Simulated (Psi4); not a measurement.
P$_{2}$H$_{2}$: energy and gradient calculation

System: P$_{2}$H$_{2}$ (phosphanylidenephosphane), SMILES P=P.
Method: r2SCANh/def2-TZVPP, RKS (Psi4 1.11).

The geometry comes from this level: GFN2-xTB.

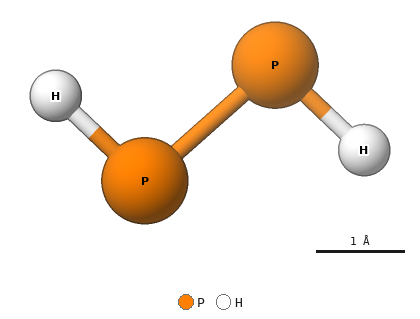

**Figure 1.** The input geometry (ball-and-stick view, seen on its broad side).

**Results in brief**

- outcome: converged
- total energy: −683.841285 hartree
- basis functions: 112
- largest force: 0.552 eV/Å
- HOMO: −6.93 eV
- LUMO: −3.33 eV
- dipole moment: 0.00 D
- hardware: 1 thread of Intel Xeon @ 2.50GHz (Skylake/Cascade Lake), 16 GiB of memory available, shared host
- wall time: 12 s
- peak memory: 0.8 GiB

**Remarks**

Settings noted for this run: ints_tolerance set to 1e-14.

**Input file (calc.in)**
```
memory 1600 MB

molecule {
  P
  P 1 2.015516
  H 1 1.402967 2 94.83087
  H 2 1.403168 1 94.83807 3 179.99768
  no_reorient
  no_com
}

set globals {
  reference rks
  ints_tolerance 1e-14
}

result, w = gradient('r2scanh/def2-TZVPP', return_wfn=True)
```

Run as:
```bash
psi4 -n 1 calc.in calc.out
```

**Output**
```
Psi4 1.11 release

gradient() will perform analytic gradient computation.

   => Loading Basis Set <=

    Name: DEF2-TZVPP
    Role: ORBITAL
    Keyword: BASIS

         ---------------------------------------------------------
                                   SCF
                              RKS Reference
                        1 Threads,   1525 MiB Core
         ---------------------------------------------------------

  ==> Geometry <==

    Molecular point group: c1
    Full point group: C1

    Geometry (in Angstrom), charge = 0, multiplicity = 1:

       Center              X                  Y                   Z               Mass
    ------------   -----------------  -----------------  -----------------  -----------------
         P            0.000000892031     0.000002921609    -1.007761035097    30.973761998420
         P            0.000000892031     0.000002921609     1.007754964903    30.973761998420
         H            0.000000892031     1.397986064297    -1.125911514783     1.007825032230
         H           -0.000055722105    -1.398165645512     1.126098071727     1.007825032230

  Running in c1 symmetry.

  Rotational constants: A =      4.46369  B =      0.25685  C =      0.24288 [cm^-1]
  Rotational constants: A = 133818.09623  B =   7700.27934  C =   7281.29275 [MHz]
  Nuclear repulsion =   76.759445097286701

  Charge       = 0
  Multiplicity = 1
  Electrons    = 32
  Nalpha       = 16
  Nbeta        = 16

  ==> Algorithm <==

  SCF Algorithm Type is DF.
  DIIS enabled.
  MOM disabled.
  Fractional occupation disabled.
  Guess Type is SAD.
  Energy threshold   = 1.00e-08
  Density threshold  = 1.00e-08
  Integral threshold = 1.00e-14

  ==> Primary Basis <==

  Basis Set: DEF2-TZVPP
    Blend: DEF2-TZVPP
    Number of shells: 40
    Number of basis functions: 112
    Number of Cartesian functions: 126
    Spherical Harmonics?: true
    Max angular momentum: 3

  ==> DFT Potential <==

   => LibXC <=

    Version 7.1.2

   => Composite Functional: R2SCANH <=

    R2SCANh Hyb-GGA Exchange-Correlation Functional

    Deriv               =              1
    GGA                 =           TRUE
    Meta                =           TRUE

    Exchange Hybrid     =           TRUE
    MP2 Hybrid          =          FALSE

   => Exchange Functionals <=

    0.9000   Re-regularized SCAN exchange by Furness et al

   => Exact (HF) Exchange <=

    0.1000               HF

   => Correlation Functionals <=

    1.0000   Re-regularized SCAN correlation by Furness et al

   => LibXC Density Thresholds  <==

    XC_HYB_MGGA_XC_R2SCANH:  1.00E-15

   => Molecular Quadrature <=

    Radial Scheme          =       TREUTLER
    Pruning Scheme         =           NONE
    Nuclear Scheme         =       TREUTLER

    Blocking Scheme        =         OCTREE
    BS radius alpha        =              1
    Pruning alpha          =              1
    Radial Points          =             75
    Spherical Points       =            302
    Total Points           =          86260
    Total Blocks           =            705
    Max Points             =            256
    Max Functions          =            112
    Weights Tolerance      =       1.00E-15

   => Loading Basis Set <=

    Name: (DEF2-TZVPP AUX)
    Role: JKFIT
    Keyword: DF_BASIS_SCF

  ==> Integral Setup <==

  DFHelper Memory: AOs need 0.030 GiB; user supplied 0.563 GiB.
  SCF_SUBTYPE=INCORE selected. In-core MEM_DF algorithm will be used.
  Using in-core AOs.

  ==> MemDFJK: Density-Fitted J/K Matrices <==

    J tasked:                   Yes
    K tasked:                   Yes
    wK tasked:                   No
    Memory [MiB]:               576
    Algorithm:                 Core
    Schwarz Cutoff:           1E-14
    Mask sparsity (%):       0.5740
    Fitting Condition:        1E-10

   => Auxiliary Basis Set <=

  Basis Set: (DEF2-TZVPP AUX)
    Blend: DEF2-UNIVERSAL-JKFIT
    Number of shells: 88
    Number of basis functions: 292
    Number of Cartesian functions: 350
    Spherical Harmonics?: true
    Max angular momentum: 4

  Cached 100.0% of DFT collocation blocks in 0.555 [GiB].

  Minimum eigenvalue in the overlap matrix is 1.9037572413E-03.
  Reciprocal condition number of the overlap matrix is 3.9804490110E-04.
    Using symmetric orthogonalization.

  ==> Pre-Iterations <==

  SCF Guess: Superposition of Atomic Densities via on-the-fly atomic UHF (no occupation information).

   -------------------------
    Irrep   Nso     Nmo
   -------------------------
     A        112     112
   -------------------------
    Total     112     112
   -------------------------

  ==> Iterations <==

                           Total Energy        Delta E     RMS |[F,P]|

   @DF-RKS iter SAD:  -683.54999371848123   -6.83550e+02   0.00000e+00
   @DF-RKS iter   1:  -683.76991347560295   -2.19920e-01   4.34654e-03 DIIS/ADIIS
   @DF-RKS iter   2:  -683.78891057785108   -1.89971e-02   3.19408e-03 DIIS/ADIIS
   @DF-RKS iter   3:  -683.83926208871912   -5.03515e-02   5.49127e-04 DIIS/ADIIS
   @DF-RKS iter   4:  -683.84127667577104   -2.01459e-03   4.12691e-05 DIIS
   @DF-RKS iter   5:  -683.84128418253181   -7.50676e-06   7.26087e-06 DIIS
   @DF-RKS iter   6:  -683.84128443619659   -2.53665e-07   3.95801e-06 DIIS
   @DF-RKS iter   7:  -683.84128451518848   -7.89919e-08   2.77221e-06 DIIS
   @DF-RKS iter   8:  -683.84128459119961   -7.60111e-08   1.91343e-07 DIIS
   @DF-RKS iter   9:  -683.84128459143574   -2.36128e-10   2.32838e-08 DIIS
   @DF-RKS iter  10:  -683.84128459143938   -3.63798e-12   5.05846e-09 DIIS
  Energy and wave function converged.

  ==> Post-Iterations <==

   Electrons on quadrature grid:
      Ntotal   =   32.0000015625 ; deviation = 1.562e-06

    Orbital Energies [Eh]
    ---------------------

    Doubly Occupied:

       1A    -77.087164     2A    -77.087148     3A     -6.584643
       4A     -6.584434     5A     -4.706060     6A     -4.705961
       7A     -4.703856     8A     -4.703435     9A     -4.701164
      10A     -4.700541    11A     -0.686263    12A     -0.539989
      13A     -0.356947    14A     -0.354324    15A     -0.275612
      16A     -0.254491

    Virtual:

      17A     -0.122455    18A      0.014873    19A      0.018151
      20A      0.054983    21A      0.168572    22A      0.182994
      23A      0.186560    24A      0.189856    25A      0.193991
      26A      0.212229    27A      0.259624    28A      0.272516
      29A      0.280820    30A      0.306177    31A      0.317463
      32A      0.386820    33A      0.390367    34A      0.498648
      35A      0.506066    36A      0.544934    37A      0.552491
      38A      0.605375    39A      0.611879    40A      0.796629
      41A      0.823199    42A      0.836262    43A      0.852820
      44A      0.921479    45A      1.086049    46A      1.098046
      47A      1.129296    48A      1.170309    49A      1.179066
      50A      1.183257    51A      1.226098    52A      1.243309
      53A      1.318908    54A      1.341776    55A      1.346514
      56A      1.438483    57A      1.438964    58A      1.480147
      59A      1.485342    60A      1.498086    61A      1.504721
      62A      1.505257    63A      1.540066    64A      1.544796
      65A      1.558310    66A      1.605735    67A      1.685112
      68A      1.694686    69A      1.696630    70A      1.898085
      71A      1.922891    72A      1.991450    73A      2.161276
      74A      2.168731    75A      2.242793    76A      2.367242
      77A      2.642521    78A      2.770770    79A      3.383354
      80A      3.395434    81A      3.410535    82A      3.435745
      83A      3.616902    84A      3.652844    85A      3.676874
      86A      3.764358    87A      3.956395    88A      3.977592
      89A      4.054482    90A      4.059238    91A      4.101277
      92A      4.121091    93A      4.663224    94A      4.665595
      95A      5.673896    96A      5.693930    97A      5.761440
      98A      5.779030    99A      5.779620   100A      5.795424
     101A      5.852468   102A      5.912109   103A      6.097507
     104A      6.515545   105A      7.277897   106A      7.341468
     107A      7.498418   108A      7.700420   109A      7.713798
     110A      7.818268   111A     14.841868   112A     15.149221

    Final Occupation by Irrep:
              A
    DOCC [    16 ]
    NA   [    16 ]
    NB   [    16 ]

  @DF-RKS Final Energy:  -683.84128459143938

   => Energetics <=

    Nuclear Repulsion Energy =             76.7594450972867008
    One-Electron Energy =               -1098.0506362232852098
    Two-Electron Energy =                 380.0113703018023443
    DFT Exchange-Correlation Energy =     -42.5614637672432181
    Empirical Dispersion Energy =           0.0000000000000000
    VV10 Nonlocal Energy =                  0.0000000000000000
    Total Energy =                       -683.8412845914393756

Computation Completed

Properties will be evaluated at   0.000000,   0.000000,   0.000000 [a0]

Properties computed using the SCF density matrix

 Multipole Moments:

 ------------------------------------------------------------------------------------
     Multipole            Electronic (a.u.)      Nuclear  (a.u.)        Total (a.u.)
 ------------------------------------------------------------------------------------

 L = 1.  Multiply by 2.5417464519 to convert [e a0] to [Debye]
 Dipole X            :          0.0000526           -0.0000530           -0.0000005
 Dipole Y            :          0.0002345           -0.0001737            0.0000607
 Dipole Z            :         -0.0002081            0.0001805           -0.0000276
 Magnitude           :                                                    0.0000667

 ------------------------------------------------------------------------------------

	total time  =          9 seconds =       0.15 minutes

         ------------------------------------------------------------
                                   SCF GRAD
         ------------------------------------------------------------

  ==> Geometry <==

    Molecular point group: c1
    Full point group: C1

    Geometry (in Angstrom), charge = 0, multiplicity = 1:

       Center              X                  Y                   Z               Mass
    ------------   -----------------  -----------------  -----------------  -----------------
         P            0.000000892031     0.000002921609    -1.007761035097    30.973761998420
         P            0.000000892031     0.000002921609     1.007754964903    30.973761998420
         H            0.000000892031     1.397986064297    -1.125911514783     1.007825032230
         H           -0.000055722105    -1.398165645512     1.126098071727     1.007825032230

  Nuclear repulsion =   76.759445097286687

  ==> Basis Set <==

  Basis Set: DEF2-TZVPP
    Blend: DEF2-TZVPP
    Number of shells: 40
    Number of basis functions: 112
    Number of Cartesian functions: 126
    Spherical Harmonics?: true
    Max angular momentum: 3

  ==> DFJKGrad: Density-Fitted SCF Gradients <==

    Gradient:                    1
    J tasked:                  Yes
    K tasked:                  Yes
    wK tasked:                  No
    Integrals threads:           1
    Memory [MiB]:             1144
    Schwarz Cutoff:          1E-14
    Fitting Condition:       1E-10

   => Auxiliary Basis Set <=

  Basis Set: (DEF2-TZVPP AUX)
    Blend: DEF2-UNIVERSAL-JKFIT
    Number of shells: 88
    Number of basis functions: 292
    Number of Cartesian functions: 350
    Spherical Harmonics?: true
    Max angular momentum: 4

  ==> DFT Potential <==

   => LibXC <=

    Version 7.1.2

   => Composite Functional: R2SCANH <=

    R2SCANh Hyb-GGA Exchange-Correlation Functional

    Deriv               =              1
    GGA                 =           TRUE
    Meta                =           TRUE

    Exchange Hybrid     =           TRUE
    MP2 Hybrid          =          FALSE

   => Exchange Functionals <=

    0.9000   Re-regularized SCAN exchange by Furness et al

   => Exact (HF) Exchange <=

    0.1000               HF

   => Correlation Functionals <=

    1.0000   Re-regularized SCAN correlation by Furness et al

   => LibXC Density Thresholds  <==

    XC_HYB_MGGA_XC_R2SCANH:  1.00E-15

   => Molecular Quadrature <=

    Radial Scheme          =       TREUTLER
    Pruning Scheme         =           NONE
    Nuclear Scheme         =       TREUTLER

    Blocking Scheme        =         OCTREE
    BS radius alpha        =              1
    Pruning alpha          =              1
    Radial Points          =             75
    Spherical Points       =            302
    Total Points           =          86260
    Total Blocks           =            705
    Max Points             =            256
    Max Functions          =            112
    Weights Tolerance      =       1.00E-15

  -Total Gradient:
     Atom            X                  Y                   Z
    ------   -----------------  -----------------  -----------------
       1        0.000001328811     0.010670301387     0.001254934210
       2        0.000000900145    -0.010584098957    -0.001266041713
       3       -0.000001302429    -0.009002018535    -0.000558444889
       4       -0.000000941244     0.008915690312     0.000569697862

	total time  =          2 seconds =       0.03 minutes

    Psi4 run time: 0:00:10.17
```

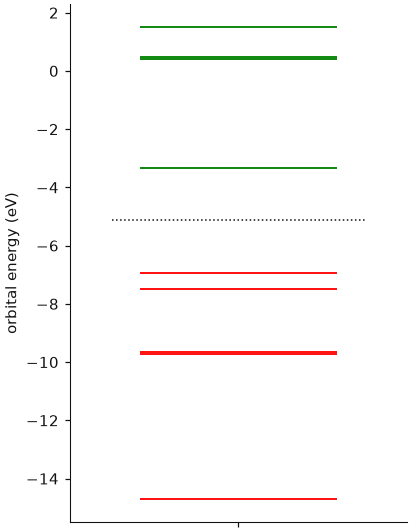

**Figure 2.** Orbital energies near the frontier; the dotted line parts filled from empty levels, and levels within 0.02 eV of each other stand side by side. Highest filled −6.93 eV, lowest empty −3.33 eV, 3.60 eV apart.
